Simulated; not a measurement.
# Na2HgTeO (built on the sites of a database entry of Na2HgO2): a soft mode frozen in

Aim: this structure of Na2HgTeO (built on the sites of a database entry of Na2HgO2) is to be tested for unstable modes, and one is followed downhill.

Program: an electronic-structure code. Level of theory: DFT PBEsol, scalar-relativistic, plane waves, PAW. Results are calculated unless marked as measured.

The structure was built from a prototype and need not be the compound's stable phase.

### 1. The starting structure

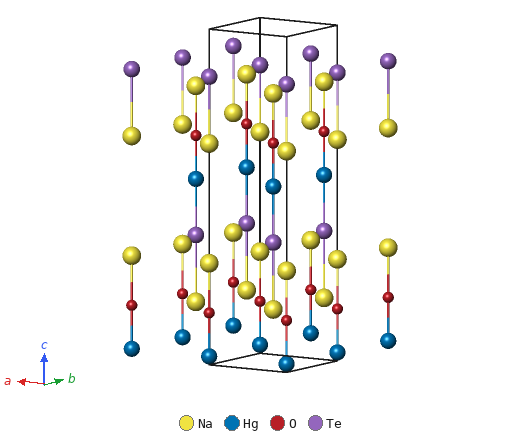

The cell as given, from a free direction (sodium yellow, mercury blue, oxygen red, tellurium purple). 2×2×1 cells are drawn. This picture shows the conventional cell, with its axes. Some periodic images of atoms are drawn too.

As a file:

```cif
data_structure
_symmetry_space_group_name_H-M 'I4mm'
_symmetry_Int_Tables_number 107
_cell_length_a 4.1790
_cell_length_b 4.1790
_cell_length_c 15.3193
_cell_angle_alpha 90.000
_cell_angle_beta 90.000
_cell_angle_gamma 90.000
_cell_volume 267.54
loop_
_atom_site_label
_atom_site_type_symbol
_atom_site_symmetry_multiplicity
_atom_site_Wyckoff_symbol
_atom_site_fract_x
_atom_site_fract_y
_atom_site_fract_z
_atom_site_occupancy
Na1 Na 2 a 0.00000 0.00000 0.30266 1
Na2 Na 2 a 0.50000 0.50000 0.15911 1
Hg1 Hg 2 a 0.00000 0.00000 0.02520 1
O1 O 2 a 0.00000 0.00000 0.15468 1
Te1 Te 2 a 0.50000 0.50000 0.35834 1
```

### 2. Linear response at the zone centre

The cell comes from relaxations at this level that are not shown. The zone centre is the only wavevector solved here; it holds the modes that light can see, as far as symmetry allows. No field response is asked, since the mesh shows no gap.

Contents of input.yaml:

```yaml
crystal:
  lattice:
    - [-2.0895084387, 2.0895084387, 7.6596616985]
    - [2.0895084387, -2.0895084387, 7.6596616985]
    - [2.0895084387, 2.0895084387, -7.6596616985]
  atoms:
    - { symbol: Na, position: [0.3026636006, 0.3026636006, 0.0] }
    - { symbol: Na, position: [0.6591120556, 0.6591120556, 0.0] }
    - { symbol: Hg, position: [0.0252014435, 0.0252014435, 0.0] }
    - { symbol: O, position: [0.1546789737, 0.1546789737, 0.0] }
    - { symbol: Te, position: [0.8583439267, 0.8583439267, 0.0] }
kpoints:
  mp_grid: { grid: [12, 12, 12] }
hamiltonian:
  xc: pbesol
scf:
  occupations: { method: methfessel_paxton, width: 0.2 }
output:
  eigenvalues: true
phonons:
  method: dfpt
```

The run is started by

```
dft run input.yaml --threads 8 --pin off --max-ram 14336MiB --backend cpu --events-out ev --progress --plain --runs-dir out
```

Numbers of over 12 decimals in the logs are rounded to 6 here.

Output:

```text
zone centre: on kpoints.mp_grid the ground state, and the responses unless they are solved on pairs of k-points, stand on 280 of the mesh's 1728 k-points, reduced under 4 symmetry operations, with k and −k counted as one. Each operation leaves every solved displacement unchanged or reverses it
Engine: dft, x86_64-unknown-linux-gnu
Pseudopotentials: kind: paw
Pseudopotential: Na, paw, valence charge 9, recommended cutoff 420 eV (normal), Na.paw
Pseudopotential: Hg, paw, valence charge 20, recommended cutoff 420 eV (normal), Hg.paw
Pseudopotential: O, paw, valence charge 6, recommended cutoff 420 eV (normal), O.paw
Pseudopotential: Te, paw, valence charge 16, recommended cutoff 420 eV (normal), Te.paw
Functional definition: PBEsol
  exchange = pbesol_x
  correlation = pbesol_c
Crystal: 5 atoms, lattice volume = 133.770 Å³
Basis set: ecut = 420 eV, 2589 PW (Γ), exchange–correlation on 120×120×120 points (8 copies of the dense FFT grid, shifted against one another)
Bands: 36, of which v1, the nominal top of the filled ones, is band 30 counted from 1 (29 counted from 0)
Symmetry: 8 space group operations
k-points: 280 of 1728 (irreducible under 4 space group operations, time reversal used)
Non-local potential: Na, projectors of the file, l = 0: 3, l = 1: 2, l = 2: 1
Non-local potential: Hg, projectors of the file, l = 0: 3, l = 1: 2, l = 2: 2, l = 3: 1
Non-local potential: O, projectors of the file, l = 0: 2, l = 1: 2, l = 2: 1
Non-local potential: Te, projectors of the file, l = 0: 2, l = 1: 2, l = 2: 2, l = 3: 2
PAW form: soft (Blöchl's): semilocal exchange-correlation on the pseudo side does not see the compensation charge
PAW frozen core: Na, regenerated for the run's functional, and the local potential with it (the file was generated under x = pbe(κ = 0.804, μ = 0.219515), c = pbe(β = 0.066725))
PAW frozen core: Hg, regenerated for the run's functional, and the local potential with it (the file was generated under x = pbe(κ = 0.804, μ = 0.219515), c = pbe(β = 0.066725))
PAW frozen core: O, regenerated for the run's functional, and the local potential with it (the file was generated under x = pbe(κ = 0.804, μ = 0.219515), c = pbe(β = 0.066725))
PAW frozen core: Te, regenerated for the run's functional, and the local potential with it (the file was generated under x = pbe(κ = 0.804, μ = 0.219515), c = pbe(β = 0.066725))
PAW one-centre angular grid: Na, 110 points (default); XC on 64 Gauss nodes
PAW one-centre angular grid: Hg, 590 points (default); XC on 64 Gauss nodes
PAW one-centre angular grid: O, 110 points (default); XC on 64 Gauss nodes
PAW one-centre angular grid: Te, 590 points (default); XC on 64 Gauss nodes
Initial density: superposition of atomic densities (neutral atoms: chi_scale 0, normalization atom), corrected by the library's trained network
Initial wavefunctions: pseudopotential atomic-orbital guess
Functional: x = pbesol(κ = 0.804, μ = 0.123457), c = pbesol(β = 0.046)
SCF iter   1: F=—  HF=-24082.823074 eV  |F-HF|=—  |Δ(HF+E_count)|=         —  Δρ=1.18e-2  dr2=3.22e-1  ethr=1.77e-3  ⟨swp⟩=6.1  Hψ=41300  notcnv=0
preconditioner: auto → Resta (q_TF=auto, 2.387 Å⁻¹)  ε∞=3.7  [insulator: Δε(μ)=0.340 eV  Ē_g=9.994 eV  σ=0.200 eV  W_gap=0.88  n_scr=32 (ndim 8)  ℏωp=16.4 eV  f_vac=0.168  D(μ)=0.21/eV (n_scr^D=0)  ε∞_Penn≈3.7]
SCF iter   2: F=—  HF=-24082.785801 eV  |F-HF|=—  |Δ(HF+E_count)|=   3.73e-2  S|Δr|=    0.00e0  Δρ=9.66e-3  dr2=1.20e-1  ethr=5.37e-4  ⟨swp⟩=2.0  Hψ=16980  notcnv=0  defer=288
preconditioner: auto → none  [metal: Δε(μ)=0.078 eV  Ē_g=10.121 eV  σ=0.200 eV  W_gap=0.32  n_scr=32 (ndim 8)  ℏωp=16.4 eV  f_vac=0.166  D(μ)=0.29/eV (n_scr^D=0)]
SCF iter   3: F=—  HF=-24082.761700 eV  |F-HF|=—  |Δ(HF+E_count)|=   2.41e-2  S|Δr|=    0.00e0  Δρ=1.50e-3  dr2=5.40e-3  ethr=2.01e-4  ⟨swp⟩=2.0  Hψ=13401  notcnv=0  defer=288
SCF iter   4: F=—  HF=-24082.760779 eV  |F-HF|=—  |Δ(HF+E_count)|=   9.21e-4  S|Δr|=    0.00e0  Δρ=7.96e-4  dr2=1.34e-3  ethr=9.00e-6  ⟨swp⟩=2.0  Hψ=15092  notcnv=0  defer=106
SCF iter   5: F=—  HF=-24082.760686 eV  |F-HF|=—  |Δ(HF+E_count)|=   9.34e-5  S|Δr|=    0.00e0  Δρ=3.16e-4  dr2=1.77e-4  ethr=2.23e-6  ⟨swp⟩=2.2  Hψ=13551  notcnv=0  defer=106
SCF iter   6: F=—  HF=-24082.760707 eV  |F-HF|=—  |Δ(HF+E_count)|=   2.13e-5  S|Δr|=    0.00e0  Δρ=1.42e-4  dr2=1.73e-5  ethr=2.95e-7  ⟨swp⟩=2.0  Hψ=11397  notcnv=0  defer=106
SCF iter   7: F=—  HF=-24082.760723 eV  |F-HF|=—  |Δ(HF+E_count)|=   1.58e-5  S|Δr|=    0.00e0  Δρ=3.10e-5  dr2=1.09e-6  ethr=2.88e-8  ⟨swp⟩=2.0  Hψ=13166  notcnv=0  defer=106
SCF iter   8: F=—  HF=-24082.760819 eV  |F-HF|=—  |Δ(HF+E_count)|=   9.63e-5  S|Δr|=    0.00e0  Δρ=8.52e-6  dr2=7.13e-8  ethr=1.82e-9  ⟨swp⟩=2.0  Hψ=14542  notcnv=0  defer=110
SCF iter   9: F=—  HF=-24082.760819 eV  |F-HF|=—  |Δ(HF+E_count)|=   1.03e-7  S|Δr|=    0.00e0  Δρ=1.83e-6  dr2=5.22e-9  ethr=1.19e-10  ⟨swp⟩=2.0  Hψ=13767  notcnv=0  defer=110
SCF iter  10: F=—  HF=-24082.760819 eV  |F-HF|=—  |Δ(HF+E_count)|=  5.75e-10  S|Δr|=    0.00e0  Δρ=5.01e-7  dr2=2.16e-10  ethr=8.71e-12  ⟨swp⟩=2.0  Hψ=13435  notcnv=0  defer=110
SCF iter  11: F=—  HF=-24082.760819 eV  |F-HF|=—  |Δ(HF+E_count)|=  2.87e-10  S|Δr|=    0.00e0  Δρ=1.90e-7  dr2=4.79e-11  ethr=1.00e-12  ⟨swp⟩=2.0  Hψ=12738  notcnv=0  defer=110
SCF iter  12: F=—  HF=-24082.760819 eV  |F-HF|=—  |Δ(HF+E_count)|=  6.91e-11  S|Δr|=    0.00e0  Δρ=2.20e-7  dr2=7.14e-11  ethr=1.00e-12  ⟨swp⟩=2.0  Hψ=10536  notcnv=0  defer=110
SCF iter  13: F=-24082.760819 eV  HF=-24082.760819 eV  |F-HF|=7.28e-12  |Δ(HF+E_count)|=  1.46e-11  S|Δr|=    0.00e0  Δρ=4.78e-8  dr2=4.28e-12  ethr=1.00e-12  ⟨swp⟩=11.8  Hψ=49724  notcnv=0
SCF 1 converged in 13 iterations: F = -24082.760819 eV  dr2 = 4.28e-12
  greatest PAW one-centre occupation: 1.000 electrons in one spin orbital (limit 2), on the Hg atom at site 2 (counted from 0), in its partial waves of l = 0
DFPT response loops at Γ: preconditioner auto → none (partly filled bands, converged f_vac=0.168); β = 0.50; Broyden in place of MSR1
SCF converged after 13 iterations
Stability not checked: this state was not tested for a lower state beside it, because cold or Methfessel-Paxton smearing, or corrected tetrahedra, fill the levels in a way that the test cannot read (fill_not_monotonic; see scf.lower_state_search)
Free energy (F): -24082.760819 eV
Harris-Foulkes:  -24082.760819 eV  (|F-HF|=7.28e-12)
Internal energy: -24082.764294 eV  (E = F + TS)
E sigma→0 (E₀):  -24082.761688 eV
Entropy (-TS):   0.003475 eV (0.695 meV/atom)
Fermi energy:    5.655048 eV
--- Per-component energies (eV) ---
  E_band       = -1295.156029
  E_kinetic    = 1199.559534
  E_local      = -8137.065040  (includes V_loc(G=0)·N_el)
  E_nonlocal   = 48.218434
  E_hartree    = 3544.665592
  E_xc         = -491.668002
  E_vxc        = -558.160897  (∫ρ·V_xc dr)
  E_paw        = -15043.883309  (= ΣΔE_a)
  E_vpaw       = -937.042216  (= ΣTr[D̂ρ^β])
  E_aug_tail   = 0.003048  (compensation charges beyond the density's cutoff)
  E_ewald      = -5203.442695
  E_core_change = 0.848142  (= ΣΔE_core)
  E_smearing   = 0.003475  (= −TS)
  E_closure    = -0.000000  (closes the sum)
  Σ components = -24082.760819   (vs F -24082.760819, Δ=0.00e0)
--- Band table (eV; the first three rows and the last of 280) ---
  k-point 0: bands = [... 26 lower, 3.4374, 3.4374, 5.2644, 5.2644, 5.5495, 9.4106, 10.3011, 10.5634, ... 2 higher]
  k-point 1: bands = [... 26 lower, 3.3705, 3.4022, 4.9600, 5.0567, 5.7434, 9.7227, 10.0905, 10.3471, ... 2 higher]
  k-point 2: bands = [... 26 lower, 3.2040, 3.3056, 4.4597, 4.5854, 6.1185, 8.9642, 9.5053, 10.5496, ... 2 higher]
  k-point 279: bands = [... 26 lower, 3.3856, 3.3856, 5.3659, 5.3659, 7.2188, 7.7598, 9.3851, 10.5023, ... 2 higher]
--- Phonons (Γ-DFPT): 10 representative perturbations + reference, on 280 of 1728 k-points (Σ response iterations 36) ---
  k mesh reduced under 4 symmetry operations, with k and −k counted as one. Each operation leaves every solved displacement unchanged or reverses it
  ASR residual: 4.871e-4 → 0.000e0 eV/Å²; symmetrization residual: 5.626e-6 eV/Å²
  ASR residual per site (eV/Å²): 4.87e-4 4.11e-5 2.80e-5 2.58e-4 2.76e-5
  Γ frequencies (cm⁻¹): -130.11 -130.11 0.00 0.00 0.00 10.05 10.05 95.81 95.81 154.84 177.96 182.81 182.81 206.74 597.89
  non-analytic LO–TO correction: not included (Born effective charges unavailable; polar crystals: no LO–TO splitting at Γ)
```

It took 4.5 min on 8 threads of Intel Xeon Platinum 8488C (Sapphire Rapids), shared host; peak memory 4.2 GiB.

Reading the cycles: dr2 is the Hartree energy of the density residual (eV), the measure of convergence; HF is the Harris–Foulkes estimate of the energy, which meets the free energy F at convergence.

This step gave:

```
volume per atom                                         : 26.75 Å³
gap on the k-mesh                                       : 0 eV
sum-rule residual before enforcement                    : 4.87e-4 eV/Å²
point group                                             : 4mm
highest optical mode at the zone centre (no LO-TO term) : 597.9 cm⁻¹
lowest optical zone-centre mode                         : -130.1 cm⁻¹
```

Patterns of degenerate modes are one choice out of their space. The modes at Γ (shares of kinetic energy by element, %) (negative means imaginary):

| mode | frequency (cm⁻¹) | symmetry | Na % | Hg % | O % | Te % |
| --- | --- | --- | --- | --- | --- | --- |
| 1 | -130.1 | E | 52 | 1 | 47 | 0 |
| 2 | -130.1 | E | 52 | 1 | 47 | 0 |
| 3 | 0.0 | acoustic | 12 | 51 | 4 | 33 |
| 4 | 0.0 | acoustic | 12 | 51 | 4 | 33 |
| 5 | 0.0 | acoustic | 12 | 51 | 4 | 33 |
| 6 | 10.1 | E | 16 | 25 | 4 | 55 |
| 7 | 10.1 | E | 16 | 25 | 4 | 55 |
| 8 | 95.8 | E | 34 | 23 | 43 | 0 |
| 9 | 95.8 | E | 34 | 23 | 43 | 0 |
| 10 | 154.8 | A1 | 93 | 4 | 0 | 2 |
| 11 | 178.0 | A1 | 85 | 0 | 0 | 14 |
| 12 | 182.8 | E | 87 | 0 | 1 | 12 |
| 13 | 182.8 | E | 87 | 0 | 1 | 12 |
| 14 | 206.7 | A1 | 9 | 38 | 2 | 51 |
| 15 | 597.9 | A1 | 0 | 6 | 94 | 0 |

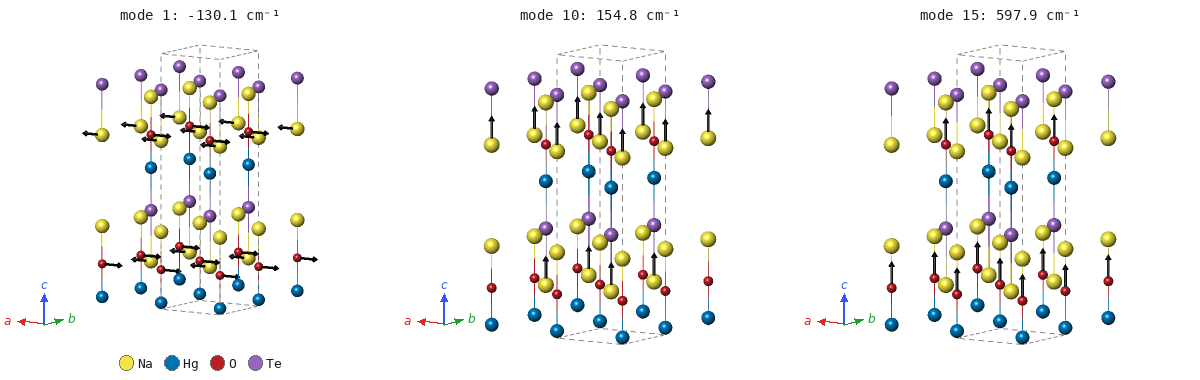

Displacement patterns of modes 1, 10 and 15 at Γ; arrows are exaggerated. 2×2×1 conventional cells are drawn. Some periodic images of atoms are drawn too.

Before it was imposed, the acoustic sum rule was missed by 4.9e-4 eV/Å². Small misses are needed for a sound result but don't prove that mesh and cutoff are converged. The lowest optical mode is imaginary, 130.1i cm⁻¹, so the energy falls along it.

### 3. The mode frozen in, largest atomic shift 0 Å

The mode followed lies at Γ with frequency 130.1i cm⁻¹ and is 2-fold degenerate, the softest among the wavevectors solved. At small amplitude the distorted cell has space group no. 8 by a symmetry search on the positions. The undistorted cell that holds it gives the zero of energy on the same k mesh.

Edit input.yaml of step 2 so:

```diff
@@ -18,4 +18,4 @@
 output:
+  forces: true
+  stress: true
   eigenvalues: true
-phonons:
-  method: dfpt
```

Output:

```text
[...]
k-point 0: bands = [... 26 lower, 3.4374, 3.4374, 5.2643, 5.2643, 5.5495, 9.4108, 10.3011, 10.5634, ... 2 higher]
  k-point 1: bands = [... 26 lower, 3.3705, 3.4022, 4.9599, 5.0566, 5.7434, 9.7227, 10.0905, 10.3471, ... 2 higher]
  k-point 2: bands = [... 26 lower, 3.2039, 3.3055, 4.4597, 4.5854, 6.1184, 8.9641, 9.5053, 10.5496, ... 2 higher]
  k-point 162: bands = [... 26 lower, 3.3856, 3.3856, 5.3658, 5.3658, 7.2187, 7.7599, 9.3852, 10.5024, ... 2 higher]
[key lines of the parts left out:]
SCF converged after 8 iterations
Free energy (F): -24082.760819 eV
Fermi energy:    5.654978 eV
P = ⅓ Tr σ = -0.0001 GPa (-0.001 kbar)
```

Elapsed: 5.8 s, on 8 threads; peak memory 0.94 GiB; 43 s of CPU time.

Numbers from this step:

| Property | Result |
| --- | --- |
| pressure | -6.90e-5 GPa |
| energy from the undistorted cell | 0 meV/atom |

The run ends at a pressure of 0.00 GPa, with forces up to 5.5e-4 eV/Å.

### 4. The mode frozen in, largest atomic shift 0.32 Å

The atoms are moved along the unstable eigenvector, the largest shift by 0.32 Å, with the cell fixed.

input.yaml, the sections that differ from step 3:

```yaml
crystal:
  lattice:
    - [-2.0895084387, 2.0895084387, 7.6596616985]
    - [2.0895084387, -2.0895084387, 7.6596616985]
    - [2.0895084387, 2.0895084387, -7.6596616985]
  atoms:
    - { symbol: Na, position: [0.303859095, 0.303859095, 0.0023909888] }
    - { symbol: Na, position: [0.706254266, 0.706254266, 0.0942844208] }
    - { symbol: Hg, position: [0.023036626, 0.023036626, -0.004329635] }
    - { symbol: O, position: [0.1005336623, 0.1005336623, -0.1082906227] }
    - { symbol: Te, position: [0.8598270241, 0.8598270241, 0.0029661948] }
# kpoints, hamiltonian, scf, output: as in step 3
```

Output:

```text
[...]
Crystal: 5 atoms, lattice volume = 133.770 Å³
Basis set: ecut = 420 eV, 2589 PW (Γ), FFT grids on a1+a3, a2+a3, a3, exchange–correlation on 60×60×120 points (8 copies of the dense FFT grid, shifted against one another)
Bands: 36, of which v1, the nominal top of the filled ones, is band 30 counted from 1 (29 counted from 0)
Symmetry: 2 space group operations
[...]
k-point 0: bands = [... 26 lower, 3.3855, 3.4462, 5.2016, 5.2317, 5.5294, 9.3734, 10.2077, 10.5039, ... 2 higher]
  k-point 1: bands = [... 26 lower, 3.3267, 3.4120, 4.9159, 5.0241, 5.6999, 9.6646, 10.0882, 10.2835, ... 2 higher]
  k-point 2: bands = [... 26 lower, 3.1812, 3.3178, 4.4185, 4.5529, 6.0598, 8.9879, 9.4849, 10.5095, ... 2 higher]
  k-point 475: bands = [... 26 lower, 3.3409, 3.3992, 5.3076, 5.3198, 7.1380, 7.7822, 9.3628, 10.4881, ... 2 higher]
[key lines of the parts left out:]
SCF converged after 8 iterations
Free energy (F): -24082.823249 eV
Fermi energy:    5.615941 eV
P = ⅓ Tr σ = 0.1079 GPa (1.079 kbar)
```

It took 16 s on 8 threads; peak memory 1.8 GiB; 2 min of CPU time.

This step gave:

| Property | Result |
| --- | --- |
| pressure | 0.1079 GPa |
| energy from the undistorted cell | -12.49 meV/atom |

The energy, extrapolated to zero smearing, is -12.49 meV/atom against the undistorted cell.

The run ends at a pressure of 0.11 GPa, with forces up to 0.37 eV/Å.

### 5. Energy along the mode, all amplitudes (two of the runs are shown above)

An imaginary frequency means negative curvature, so the energy should fall and then rise again as anharmonic terms take over.

Numbers from this step:

| Item | Value |
| --- | --- |
| depth at the lowest point sampled | 12.49 meV/atom |
| largest atomic shift at that point | 0.32 Å |

The energy from the parent by largest shift of an atom, one sign:

| largest shift of an atom, one sign (Å) | energy from the parent (meV/atom) |
| --- | --- |
| 0.000 | 0 |
| 0.040 | -0.335 |
| 0.080 | -1.32 |
| 0.140 | -3.85 |
| 0.220 | -8.36 |
| 0.320 | -12.5 |
| 0.450 | 0.453 |
| 0.600 | 110 |

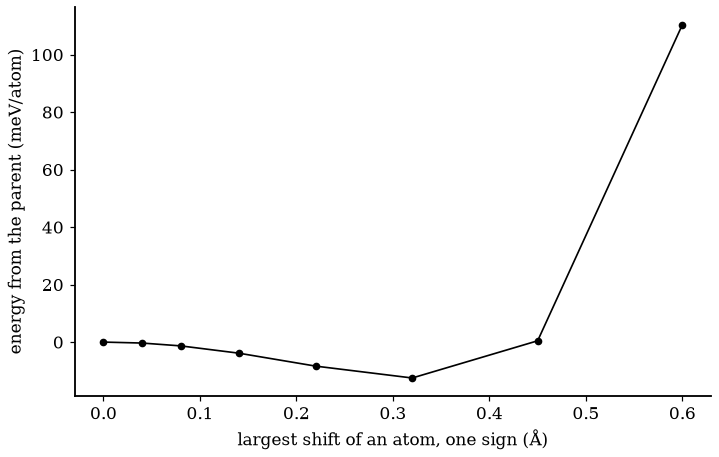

Energy from the parent, plotted against largest shift of an atom, one sign.

Displacement at unit largest shift by atom:

| atom | x (Å) | y (Å) | z (Å) | size |
| --- | --- | --- | --- | --- |
| Na1 | 0.016 | 0.016 | 0.000 | 0.023 |
| Na2 | 0.616 | 0.616 | 0.000 | 0.871 |
| Hg3 | -0.028 | -0.028 | 0.000 | 0.040 |
| O4 | -0.707 | -0.707 | 0.000 | 1.000 |
| Te5 | 0.019 | 0.019 | 0.000 | 0.027 |

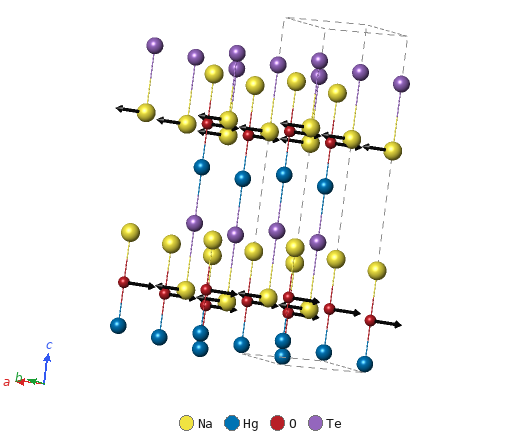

Displacement at unit largest shift as arrows, the longest 1.000 Å. 2×2×1 conventional cells are drawn. Some periodic images of atoms are drawn too.

The lowest of the steps tried is at 0.32 Å, 12.5 meV/atom below the parent; the bottom of the well need not coincide with a step.

(Continued in part 2 of 3.)

[Logs are printed without paths, hosts, clocks, repeated set-up lines and the standing remarks that a program may print on its own settings, such as how far it seeks lower states.]

[Hosts, paths, dates, database ids (printed as entryN), source tags and the programs' standing remarks are cut or masked in the printed files.]
